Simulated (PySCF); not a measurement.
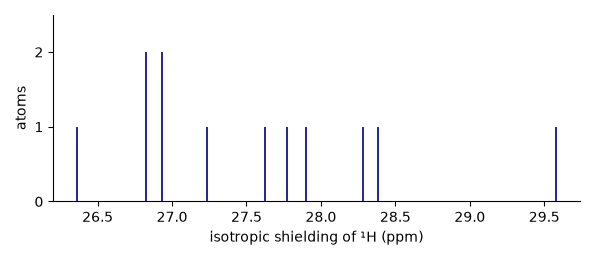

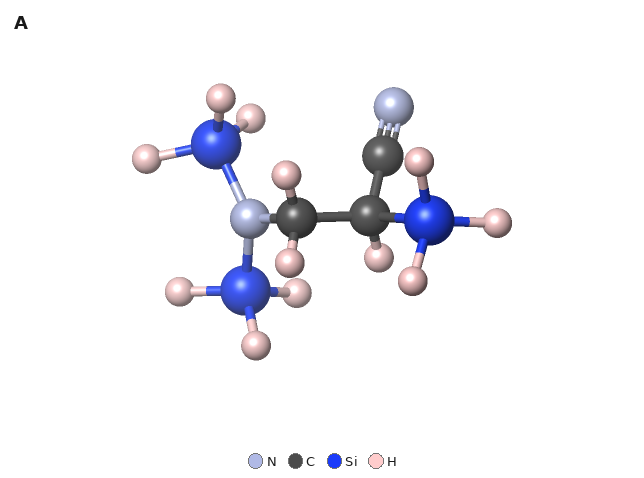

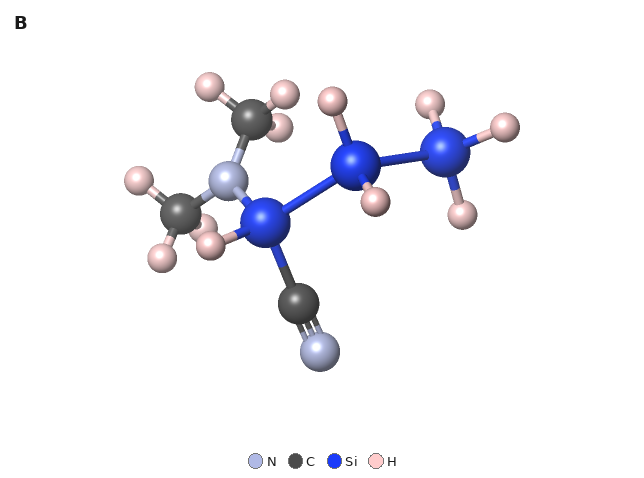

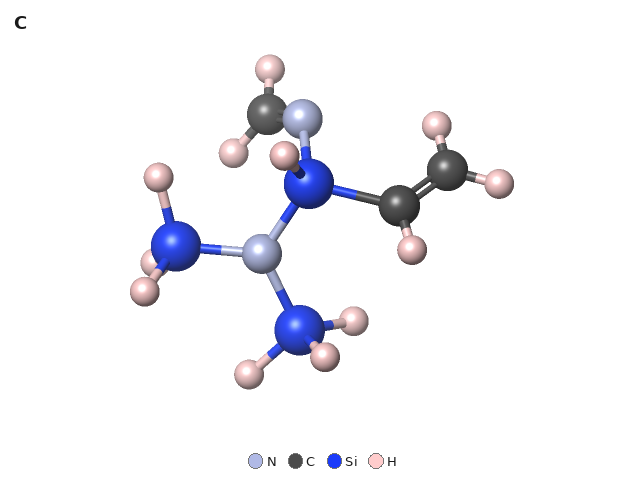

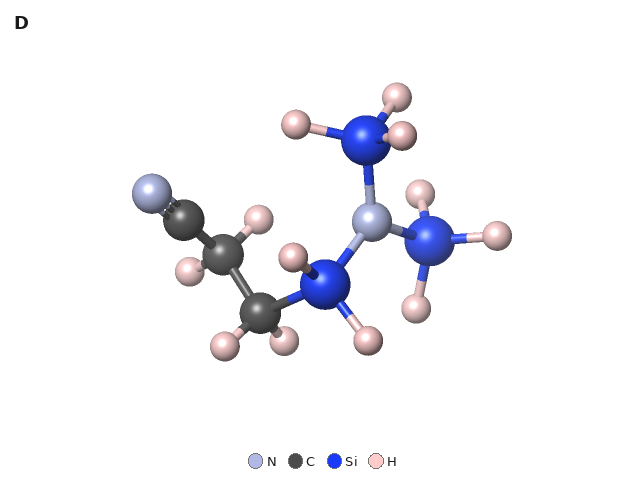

The sticks are computed shieldings of one of the molecules, for one fixed geometry (GFN2-xTB) with near-equal lines merged to their mean. Low shielding means a high chemical shift. Method: GIAO PBE0/pcSseg-1 NMR shielding, non-relativistic, gas phase (PySCF 2.14.0).

**Which molecule gives this pattern?**

A, `N#C[C@@H]([SiH3])CN([SiH3])[SiH3]`. Its 12 H atoms give lines at 26.36, 26.83 (2 atoms), 26.93 (2 atoms), 27.24, 27.62, 27.77, 27.90, 28.28, 28.39, 29.58 ppm.

The geometry is semi-empirical. Around Si such bond lengths and angles can be off by a tenth of an ångström or more and by several degrees, and values that hang on the shape move with them.

Cost: 4 timed runs behind this (PBE0/pcSseg-1 NMR shielding; inputs of 20 atoms) took 44 to 53 s of wall time each, on one thread of Intel Xeon Platinum 8488C. The hosts were shared, so the times are rough.
